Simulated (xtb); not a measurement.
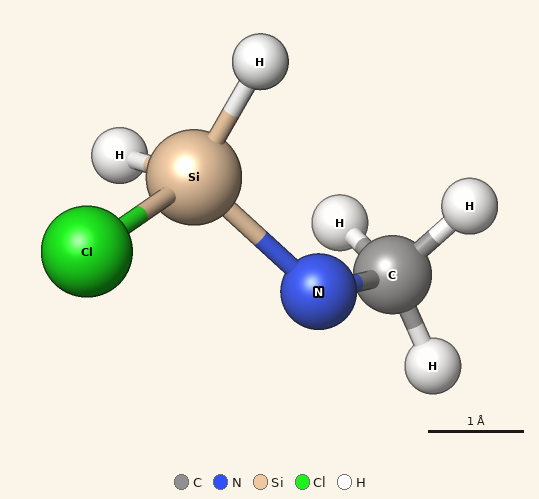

The structure as given in the input (ball-and-stick view, seen at a tilt). Bond lengths as drawn: Cl–Si 2.05 Å, C–H 1.08 to 1.12 Å, C–N 1.43 Å, H–Si 1.37 to 1.50 Å and N–Si 1.84 Å.

Run report: CH₅ClNSi, property calculation

System: CH₅ClNSi, multiplicity 2, SMILES C[N][SiH2]Cl.
Method: GFN2-xTB (xtb 6.7.1).

## Input (mol.json)
```
{"schema_name": "qcschema_molecule", "schema_version": 2, "symbols": ["C", "N", "Si", "Cl", "H", "H", "H", "H", "H"], "geometry": [0.93654071, 2.61791508, 0.25225954, 1.2192513, 0.03392436, 0.98085101, -0.91744314, -2.40304566, -0.26430654, 0.50056766, -5.89383657, 0.61549325, 0.09511181, 2.80576897, -1.63651416, -0.5741158, 3.39649358, 1.52494473, 2.71670807, 3.54746002, 0.62197123, -3.3792744, -2.11379095, 1.12751643, -1.08591978, -2.11760064, -2.8407119], "molecular_charge": 0, "molecular_multiplicity": 2}
```

Run on 1 thread of Intel Xeon (Emerald Rapids), 192 GiB of memory available, shared host.

Launch command:
```bash
xtb mol.json --fod --cma --gfn 2 | tee out.txt
```

## Output
```
* xtb version 6.7.1
   ID    Z sym.   atoms
    1    6 C      1
    2    7 N      2
    3   14 Si     3
    4   17 Cl     4
    5    1 H      5-9

           -------------------------------------------------
          |                Calculation Setup                |
           -------------------------------------------------

          program call               : xtb mol.json --fod --cma --gfn 2
          coordinate file            : mol.json
          omp threads                :                     1

           -------------------------------------------------
          |                 G F N 2 - x T B                 |
           -------------------------------------------------

      * Hamiltonian:
        H0-scaling (s, p, d)           1.850000    2.230000    2.230000
        zeta-weighting                 0.500000
      * Dispersion:
        s8                             2.700000
        a1                             0.520000
        a2                             5.000000
        s9                             5.000000
      * Repulsion:
        kExp                           1.500000    1.000000
        rExp                           1.000000
      * Coulomb:
        alpha                          2.000000
        third order                    shell-resolved
        anisotropic                    true
        a3                             3.000000
        a5                             4.000000
        cn-shift                       1.200000
        cn-exp                         4.000000
        max-rad                        5.000000

          ...................................................
          :                      SETUP                      :
          :.................................................:
          :  # basis functions                  33          :
          :  # atomic orbitals                  31          :
          :  # shells                           15          :
          :  # electrons                        25          :
          :  max. iterations                   250          :
          :  Hamiltonian                  GFN2-xTB          :
          :  restarted?                      false          :
          :  GBSA solvation                  false          :
          :  PC potential                    false          :
          :  electronic temp.         5000.0000000     K    :
          :  accuracy                    1.0000000          :
          :  -> integral cutoff          0.2500000E+02      :
          :  -> integral neglect         0.1000000E-07      :
          :  -> SCF convergence          0.1000000E-05 Eh   :
          :  -> wf. convergence          0.1000000E-03 e    :
          :  Broyden damping             0.4000000          :
          :  net charge                          0          :
          :  unpaired electrons                  0          :
          ...................................................

 iter      E             dE          RMSdq      gap      omega  full diag
   1    -13.9245621 -0.139246E+02  0.709E+00    4.86       0.0  T
   2    -13.9773677 -0.528056E-01  0.301E+00    4.42       1.0  T
   3    -13.9761724  0.119531E-02  0.233E+00    5.08       1.0  T
   4    -13.9819215 -0.574911E-02  0.119E+00    4.60       1.0  T
   5    -13.9819085  0.129860E-04  0.839E-01    4.79       1.0  T
   6    -13.9822480 -0.339484E-03  0.213E-01    4.69       1.0  T
   7    -13.9823330 -0.849925E-04  0.759E-02    4.66       1.0  T
   8    -13.9823397 -0.667134E-05  0.228E-02    4.67       1.5  T
   9    -13.9823404 -0.662424E-06  0.137E-02    4.67       2.4  T
  10    -13.9823409 -0.501193E-06  0.800E-03    4.67       4.2  T
  11    -13.9823410 -0.152790E-06  0.482E-03    4.67       6.9  T
  12    -13.9823410 -0.277911E-07  0.264E-03    4.67      12.6  T
  13    -13.9823411 -0.197473E-07  0.604E-04    4.67      55.2  T
  14    -13.9823411 -0.887162E-09  0.468E-04    4.67      71.3  T

   *** convergence criteria satisfied after 14 iterations ***

         #    Occupation            Energy/Eh            Energy/eV
      -------------------------------------------------------------
         1        2.0000           -1.0504082             -28.5831
       ...           ...                  ...                  ...
         7        1.9976           -0.4686227             -12.7519
         8        1.9949           -0.4562614             -12.4155
         9        1.9935           -0.4524957             -12.3130
        10        1.9732           -0.4297331             -11.6936
        11        1.9624           -0.4241745             -11.5424
        12        1.6594           -0.3833545             -10.4316
        13        1.4131           -0.3675089             -10.0004 (HOMO)
        14        0.0044           -0.1958634              -5.3297 (LUMO)
        15        0.0017           -0.1807013              -4.9171
        16        0.0002           -0.1433482              -3.9007
        17        0.0000           -0.0569484              -1.5496
        18        0.0000           -0.0452610              -1.2316
       ...           ...                  ...                  ...
        31                          0.9227335              25.1089
      -------------------------------------------------------------
                  HL-Gap            0.1716456 Eh            4.6707 eV
             Fermi-level           -0.3272199 Eh           -8.9041 eV

 SCC (total)                   0 d,  0 h,  0 min,  0.005 sec
 SCC setup                      ...        0 min,  0.000 sec (  1.307%)
 Dispersion                     ...        0 min,  0.000 sec (  0.623%)
 classical contributions        ...        0 min,  0.000 sec (  0.227%)
 integral evaluation            ...        0 min,  0.001 sec ( 14.655%)
 iterations                     ...        0 min,  0.003 sec ( 55.639%)
 molecular gradient             ...        0 min,  0.001 sec ( 25.955%)
 printout                       ...        0 min,  0.000 sec (  1.401%)

         :::::::::::::::::::::::::::::::::::::::::::::::::::::
         ::                     SUMMARY                     ::
         :::::::::::::::::::::::::::::::::::::::::::::::::::::
         :: total energy             -13.884418641415 Eh    ::
         :: gradient norm              0.115902841972 Eh/a0 ::
         :: HOMO-LUMO gap              4.670713779225 eV    ::
         ::.................................................::
         :: SCC energy               -13.982338380310 Eh    ::
         :: -> isotropic ES            0.029522131929 Eh    ::
         :: -> anisotropic ES          0.002159164603 Eh    ::
         :: -> anisotropic XC          0.004551095544 Eh    ::
         :: -> dispersion             -0.004983847923 Eh    ::
         :: repulsion energy           0.097919738895 Eh    ::
         :: add. restraining           0.000000000000 Eh    ::
         :: total charge               0.000000000027 e     ::
         :::::::::::::::::::::::::::::::::::::::::::::::::::::

           -------------------------------------------------
          |                Property Printout                |
           -------------------------------------------------

    * Orbital Energies and Occupations

         #    Occupation            Energy/Eh            Energy/eV
      -------------------------------------------------------------
         1        2.0000           -1.0504082             -28.5831
         2        2.0000           -0.7159496             -19.4820
         3        2.0000           -0.6236993             -16.9717
         4        2.0000           -0.5555698             -15.1178
         5        1.9998           -0.5119594             -13.9311
         6        1.9998           -0.5048895             -13.7387
         7        1.9976           -0.4686227             -12.7519
         8        1.9949           -0.4562614             -12.4155
         9        1.9935           -0.4524957             -12.3130
        10        1.9732           -0.4297331             -11.6936
        11        1.9624           -0.4241745             -11.5424
        12        1.6594           -0.3833545             -10.4316
        13        1.4131           -0.3675089             -10.0004 (HOMO)
        14        0.0044           -0.1958634              -5.3297 (LUMO)
        15        0.0017           -0.1807013              -4.9171
        16        0.0002           -0.1433482              -3.9007
        17        0.0000           -0.0569484              -1.5496
        18        0.0000           -0.0452610              -1.2316
        19                          0.0014244               0.0388
        20                          0.0275030               0.7484
        21                          0.0276674               0.7529
        22                          0.0374625               1.0194
        23                          0.0380629               1.0357
        24                          0.1120007               3.0477
       ...                                ...                  ...
        31                          0.9227335              25.1089
      -------------------------------------------------------------
                  HL-Gap            0.1716456 Eh            4.6707 eV
             Fermi-level           -0.3272199 Eh           -8.9041 eV

     #   Z          covCN         q      C6AA      α(0)
     1   6 C        3.695    -0.025    21.200     6.587
     2   7 N        1.721    -0.314    28.899     7.952
     3  14 Si       3.471     0.501   101.844    19.602
     4  17 Cl       0.803    -0.244   106.760    15.806
     5   1 H        0.923     0.044     2.403     2.424
     6   1 H        0.919     0.059     2.207     2.323
     7   1 H        0.926     0.080     1.978     2.199
     8   1 H        0.904    -0.061     4.375     3.272
     9   1 H        0.933    -0.040     3.859     3.072

 Mol. C6AA /au·bohr⁶  :       1492.737182
 Mol. C8AA /au·bohr⁸  :      52793.828233
 Mol. α(0) /au        :         63.237569

NFOD :     0.8476

 Loewdin FODpop      n(s)   n(p)   n(d)
     1C     0.0302   0.000  0.030  0.000
     2N     0.5477   0.021  0.526  0.000
     3Si    0.0996   0.000  0.041  0.059
     4Cl    0.0624   0.000  0.062  0.000
     5H     0.0264   0.026  0.000  0.000
     6H     0.0339   0.034  0.000  0.000
     7H     0.0163   0.016  0.000  0.000
     8H     0.0189   0.019  0.000  0.000
     9H     0.0123   0.012  0.000  0.000

Wiberg/Mayer (AO) data.
largest (>0.10) Wiberg bond orders for each atom

 ---------------------------------------------------------------------------
     #   Z sym  total        # sym  WBO       # sym  WBO       # sym  WBO
 ---------------------------------------------------------------------------
     1   6 C    3.951 --     2 N    1.119     7 H    0.955     5 H    0.953
                             6 H    0.927
     2   7 N    2.374 --     3 Si   1.126     1 C    1.119
     3  14 Si   3.860 --     2 N    1.126     4 Cl   1.000     9 H    0.872
                             8 H    0.859
     4  17 Cl   1.105 --     3 Si   1.000
     5   1 H    0.963 --     1 C    0.953
     6   1 H    0.954 --     1 C    0.927
     7   1 H    0.972 --     1 C    0.955
     8   1 H    0.965 --     3 Si   0.859
     9   1 H    0.977 --     3 Si   0.872
 ---------------------------------------------------------------------------

Topologies differ in total number of bonds
Writing topology from bond orders to xtbtopo.mol

molecular dipole:
                 x           y           z       tot (Debye)
 q only:       -1.057       0.600       0.112
   full:       -1.064       0.741       0.177       3.326
molecular quadrupole (traceless):
                xx          xy          yy          xz          yz          zz
 q only:       -6.643       4.270       3.250       0.258      -0.077       3.392
  q+dip:       -7.695       4.602       3.343       0.481      -0.181       4.352
   full:       -6.005       4.222       2.298       0.402      -0.102       3.707

 cube_pthr     :   0.050
 cube_step     :   0.400
 cube_boundoffset     :   3.000
 non-zero P (%):   1.783   nmat:      10
 Grid Boundaries (x y z) :
   10.040135030379819        5.3347410431434383        5.1338214402029836
  -5.1735309977426596       -6.3987085675278532       -5.4426165553795798
 Total # of points       31590
 writing fod.cub
 N    (numint) :  0.516
cpu  time for cube

           -------------------------------------------------
          | TOTAL ENERGY              -13.884418641415 Eh   |
          | GRADIENT NORM               0.115902841972 Eh/α |
          | HOMO-LUMO GAP               4.670713779225 eV   |
           -------------------------------------------------

------------------------------------------------------------------------
------------------------------------------------------------------------
 total:
 *  cpu-time:     0 d,  0 h,  0 min,  0.048 sec
 * ratio c/w:     1.000 speedup
 SCF:
 *  cpu-time:     0 d,  0 h,  0 min,  0.005 sec
 * ratio c/w:     1.000 speedup
```

## File fod
```
0.03017970
    0.54765304
    0.09956137
    0.06243202
    0.02636858
    0.03392025
    0.01633726
    0.01885707
    0.01226648
```

## Standard error
```
normal termination of xtb
```

## Results in brief

```json
{"quantity": "outcome", "value": "converged"}
{"quantity": "electrons treated", "value": "25"}
{"quantity": "total energy", "value": "−13.884419 hartree"}
{"quantity": "dispersion energy", "value": "−0.004984 hartree"}
{"quantity": "basis functions", "value": "33"}
{"quantity": "dipole moment", "value": "3.33 D"}
{"quantity": "peak memory", "value": "0.069 GiB"}
```
